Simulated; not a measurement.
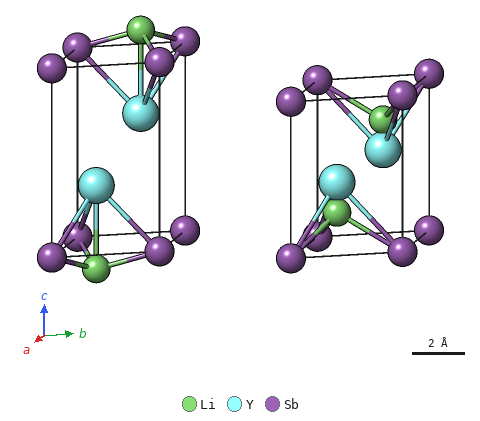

Two geometries of a crystal of Li$_{2}$Y$_{2}$Sb (built on the CaH2O2 type) (coarse preliminary run), drawn at one scale. One is the start of a relaxation, the other its converged end. A ball-and-stick model of the cell of the calculation, seen slightly off an axis.

Theory: DFT PBE, scalar-relativistic, plane waves, PAW. Settings: plane-wave cutoff 420 eV; k-point mesh 6 × 6 × 4; occupations gaussian; smearing width 0.1 eV; no spin polarisation; cell and atoms relaxed; force threshold 0.04 eV/Å; at most 70 steps.

> Which of the two is the end point?

The left one is the relaxed one. Case: CaH2O2 type (P-3m1, No. 164). After 14 accepted moves (17 points after the start) the energy has fallen by 39.753 eV per cell of the calculation. Largest force component: 66 eV/Å at the start, 0.0026 eV/Å at the end. Pressure: 72.99 GPa at the start and 0.12 GPa at the end. The line search rejected the trial step at point 12 of the run. At 2 points the geometry stayed and the basis and grid were re-selected for the new cell (energy shift of 15.9 meV per cell of the calculation at most each time). The largest moves relative to the cell, 2.54 Å, are those of Li atoms. Largest moves by element: Li 2.54 Å, Y 0.69 Å. Sb stays in place. The drawn cell changes as follows: a = b 4.497 → 4.339 Å (−3.5 %), c 6.153 → 7.437 Å (+20.9 %); the volume changes by +12.5 %. Among the contacts that change: Li–Y 1.181 → 3.277 Å, Li–Y 4.816 → 3.015 Å, Li–Li 3.875 → 2.972 Å, Y–Y 2.753 → 3.527 Å. New bonds form, among them: Li–Y (4.82 → 3.01 Å). Among the angles between lasting bonds that change: Y–Li–Sb 119.0° → 72.3°, Sb–Li–Sb 98.5° → 111.2°. The space group stays P-3m1 (No. 164). The run took 81 s on 1 thread of Oxide Virtual Turin-like Processor (Zen 5) (shared host), peak memory 0.47 GiB.
